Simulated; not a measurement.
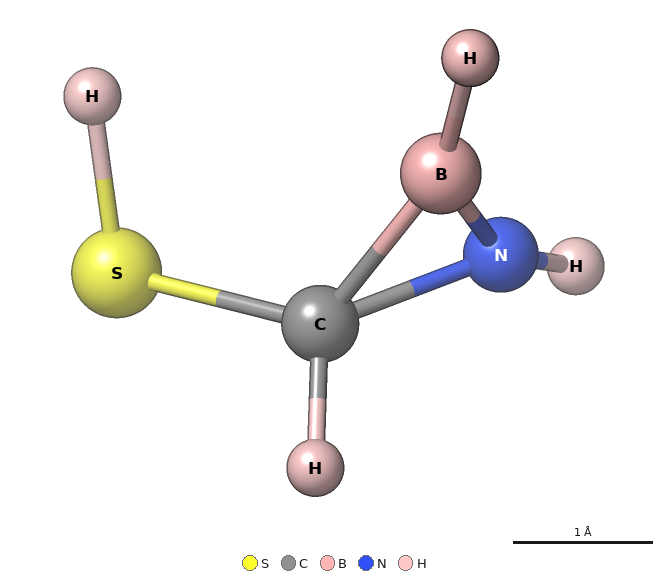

Depth is shown by fading: the farther an atom, the more it takes the colour of the background. The computed structure is the end point of a PBE0-D4/def2-TZVP optimisation. No frequency run is at hand to confirm it as a minimum. Masses are those of the most abundant isotopes; constants are for the rigid equilibrium geometry.

Question: Classify the rotor and give the rotational constants (MHz).

Answer: An asymmetric top (C1): A = 19262, B = 3889, C = 3656 MHz. Ray's parameter κ is −0.97, close to the prolate limit.

Cost: the PBE0-D4/def2-TZVP run behind this (8 atoms in its input) needed 25 s on 2 threads of Arm Neoverse V2. The host was shared, so the time is rough. The program was a development build.
